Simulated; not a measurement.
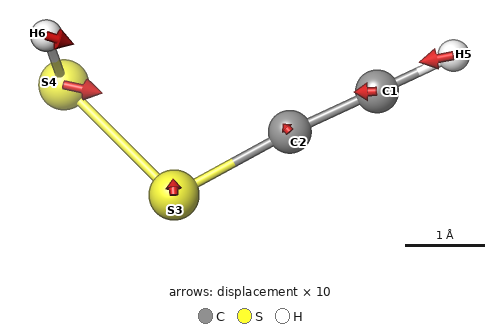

A relaxation of C2H2S2. The starting structure is drawn; red arrows show the displacements, magnified 10 times. The two geometries are superimposed by the best rigid fit.

The picture is a ball-and-stick view, seen face on.



Computed with RKS PBE0-D4/def2-TZVP. Set-up: force threshold 0.005 eV/Å; at most 200 steps.

Q: What happened in the run?

A: The atom that moves furthest after the best rigid fit is S4 (0.054 Å). By element the largest moves are S 0.054 Å, H 0.046 Å, C 0.031 Å. Some distances before and after: S3–S4 2.118 → 2.055 Å, C1–C2 1.230 → 1.205 Å, S4–H6 1.368 → 1.347 Å, C1–H5 1.081 → 1.064 Å. The energy falls by 1.69 kcal/mol in 5 geometry steps. The largest force component goes from 1.4 to 0.0024 eV/Å.

The PBE0-D4/def2-TZVP run behind this (6 atoms in its input) took 21 s (wall time) on 2 threads of Arm Neoverse V1. The host was shared, and the program was a development build.
